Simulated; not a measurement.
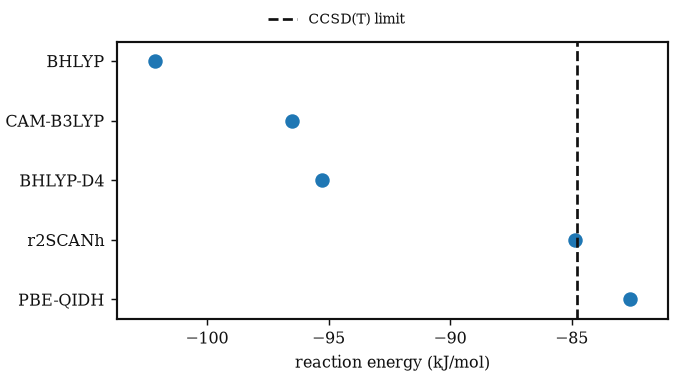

Electronic reaction energy of C₂H₉NSSi (NCC([SiH3])S) + BNH₃OCl (NB(O)Cl) → BSiNH₅OCl (NB(Cl)O[SiH3]) + C₂H₇NS (NCCS) (SMILES in brackets) at several levels (functionals in def2-TZVPP unless a basis is named), isolated molecules at PBE0-D4 triple-zeta geometries, minima by their frequencies, no zero-point or thermal terms. The line is frozen-core CCSD(T) at the basis limit (MP2 extrapolated from triple and quadruple zeta, plus CCSD(T) less MP2 in a smaller set). PBE-QIDH holds a correlation term that converges slowly with the basis, so part of the distance to the limit is basis error. No dispersion term is added to BHLYP, CAM-B3LYP, r2SCANh and PBE-QIDH.

**What range do the values span, the line included?**

From −102.1 kJ/mol (BHLYP) to −82.6 kJ/mol (PBE-QIDH).

**What do zero-point energy and temperature add?**

Zero-point change 1.0 kJ/mol; at 298.15 K and 1 bar the CCSD(T) limit plus thermal terms gives an enthalpy of reaction of −83.2 and a free energy of −88.5 kJ/mol (harmonic PBE0-D4 modes, ideal gas).

Note: one conformer of each flexible molecule.
